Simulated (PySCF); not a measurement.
NMR shielding calculation, with input and output: C6H14O

- system: C6H14O
- method: GIAO PBE0/pcSseg-1 NMR shielding, non-relativistic, IEF-PCM chloroform (PySCF 2.14.0)

The geometry comes from this level: PBE0-D3(BJ)/def2-SVP. Figures and captions count atoms from 1; the log counts them from 0 in places.

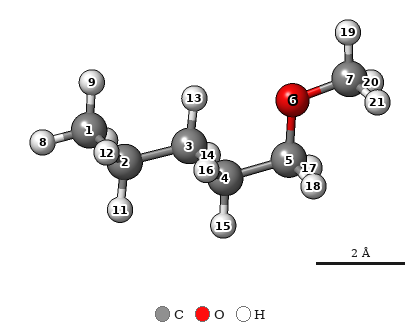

*The structure as given in the input (ball-and-stick view, seen at a tilt; atoms are numbered from 1 in the order of the input).*

Bond lengths as drawn: C–C 1.51 to 1.52 Å, C–H 1.10 to 1.11 Å and C–O 1.39 to 1.40 Å.

Input:
```
{"job": {"xc": "PBE0", "basis": "pcSseg-1", "solvent": "chloroform", "kind": "nmr", "pop": true}, "charge": 0, "multiplicity": 1}
C     -3.323000     0.709901    -0.101785
C     -2.254640    -0.336571     0.172072
C     -0.871518     0.071639    -0.313963
C      0.200691    -0.975229    -0.050568
C      1.586375    -0.539341    -0.473395
O      1.963054     0.585772     0.267198
C      3.215212     1.082945    -0.075570
H     -4.309838     0.392075     0.266859
H     -3.077224     1.666846     0.386424
H     -3.419450     0.909168    -1.180973
H     -2.541509    -1.292998    -0.301680
H     -2.208524    -0.544655     1.255933
H     -0.567961     1.014649     0.170510
H     -0.911723     0.287286    -1.397923
H     -0.044660    -1.913905    -0.576804
H      0.227209    -1.217913     1.026027
H      1.598910    -0.306719    -1.560740
H      2.313315    -1.364383    -0.317926
H      3.427702     1.947117     0.570327
H      3.257080     1.415623    -1.133422
H      4.017508     0.330854     0.070375
```

The first line tells a small driver script what to run in PySCF; the rest is the geometry in Å.

Launch command:
```bash
OMP_NUM_THREADS=1 python <driver script> task.json out
```

What the program printed:
```
coarse grid: 16288 points
cycle   1  E = -311.7422840590  dE =  5.130e-01  |g| = 5.896e-01  |ddm| = 3.731e+00
cycle   2  E = -311.6938295487  dE =  4.845e-02  |g| = 7.908e-01  |ddm| = 1.144e+00
cycle   3  E = -311.8165040598  dE = -1.227e-01  |g| = 7.652e-02  |ddm| = 6.939e-01
cycle   4  E = -311.8174014080  dE = -8.973e-04  |g| = 3.184e-02  |ddm| = 6.693e-02
cycle   5  E = -311.8176294004  dE = -2.280e-04  |g| = 4.109e-03  |ddm| = 2.660e-02
cycle   6  E = -311.8176326959  dE = -3.295e-06  |g| = 1.337e-03  |ddm| = 3.925e-03
final grid: 153664 points
cycle   7  E = -311.8704825687  dE = -3.881e-05  |g| = 1.179e-02  |ddm| = 2.748e-02
cycle   8  E = -311.8704653120  dE =  1.726e-05  |g| = 1.530e-02  |ddm| = 1.863e-02
cycle   9  E = -311.8705124992  dE = -4.719e-05  |g| = 1.354e-03  |ddm| = 1.039e-02
cycle  10  E = -311.8705128748  dE = -3.756e-07  |g| = 9.455e-05  |ddm| = 1.151e-03
cycle  11  E = -311.8705128762  dE = -1.367e-09  |g| = 5.479e-05  |ddm| = 1.428e-04
cycle  12  E = -311.8705128769  dE = -7.162e-10  |g| = 1.140e-05  |ddm| = 5.028e-05
```

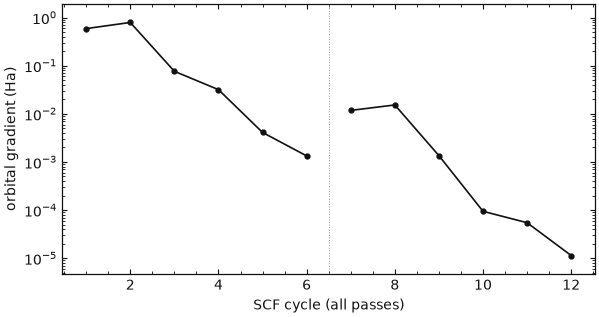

*Convergence of the self-consistent field: orbital gradient against the SCF cycle. The dotted line marks the change from a coarse to the final integration grid.*

The first 6 cycles use a coarse grid, the final grid takes over at cycle 7, and the field converges after 12 cycles in all.

```
converged SCF energy = -311.8705128769

GIAO shielding tensors (ppm)
atom      isotropic    diamagn.    paramagn.     s11        s22        s33       span
  0 C      168.247     244.195     -75.948    156.533    161.687    186.522     29.989
  1 C      157.885     246.785     -88.901    146.230    155.528    171.895     25.665
  2 C      152.239     250.884     -98.644    130.174    154.448    172.097     41.923
  3 C      150.640     248.817     -98.177    137.882    148.099    165.939     28.057
  4 C      110.471     246.462    -135.991     82.237     95.605    153.572     71.335
  5 O      313.713     402.172     -88.459    290.227    308.366    342.546     52.319
  6 C      125.186     240.393    -115.207     94.053     97.895    183.609     89.556
  7 H       30.088      25.823       4.264     25.497     27.285     37.481     11.984
  8 H       30.353      28.705       1.648     26.192     28.757     36.109      9.917
  9 H       30.385      28.187       2.197     26.335     28.556     36.262      9.927
 10 H       30.095      30.785      -0.690     25.163     30.085     35.036      9.873
 11 H       30.130      31.401      -1.271     25.209     30.136     35.044      9.836
 12 H       29.784      34.450      -4.666     24.046     31.640     33.667      9.621
 13 H       30.450      33.974      -3.524     25.916     31.041     34.392      8.476
 14 H       30.024      32.025      -2.001     25.388     29.452     35.233      9.844
 15 H       29.795      32.794      -3.000     25.470     29.757     34.157      8.688
 16 H       28.229      32.051      -3.822     24.581     28.168     31.938      7.357
 17 H       27.894      30.611      -2.717     23.907     27.504     32.271      8.364
 18 H       27.509      27.568      -0.059     23.474     24.955     34.098     10.624
 19 H       28.078      27.708       0.370     24.092     25.899     34.242     10.150
 20 H       28.058      26.595       1.463     24.231     25.522     34.422     10.192
```

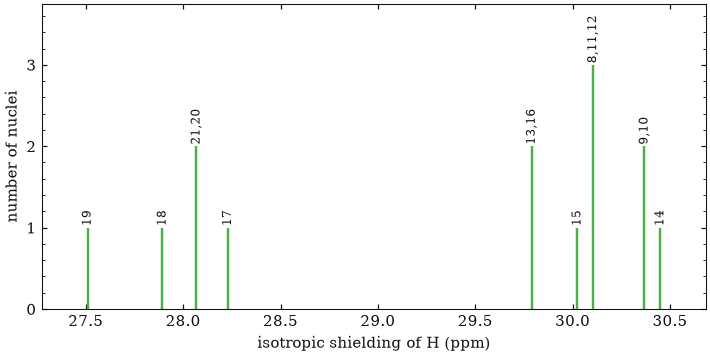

*Isotropic shieldings of the hydrogen nuclei in this fixed geometry, labelled by atom number; shielding grows to the right, so chemical shift grows to the left.*

The least shielded is H19 (27.5 ppm), the most shielded H14 (30.4 ppm).

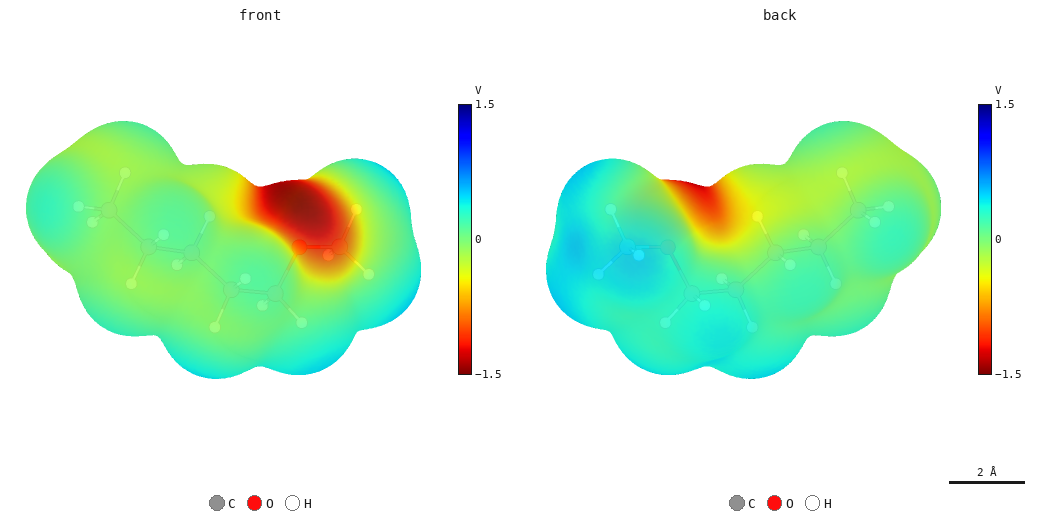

*The electrostatic potential painted on the density surface at 0.001 e/bohr³, seen at a tilt and from behind; the colour scale runs from red (negative) to blue (positive).*

Its dipole moment is 1.44 D.

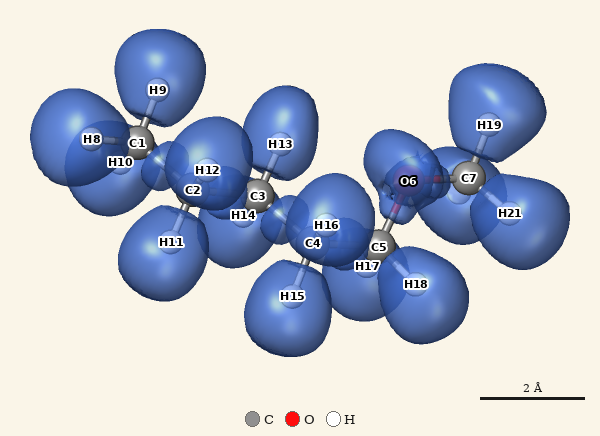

*Isosurface of the electron localisation function at 0.75 (blue), seen at a tilt. Core shells and regions of very low density are left out.*

Values along the shortest contacts: C–O (1.39 Å): the ELF peaks at about 0.90 between the atoms, which marks a shared but strongly polarised pair.

Summary:

- outcome: converged
- total energy: −311.870513 hartree
- HOMO: −7.30 eV
- LUMO: 1.70 eV
- dipole moment: 1.44 D
- isotropic shielding, C: 110.5 to 168.2 ppm
- isotropic shielding, O: 313.7 ppm
- isotropic shielding, H: 27.5 to 30.4 ppm
- hardware: 1 CPU thread, shared host
- wall time: 28 s
- peak memory: 1.1 GiB

Hardware used: one thread of Arm Neoverse V2. The machine was shared with other jobs.
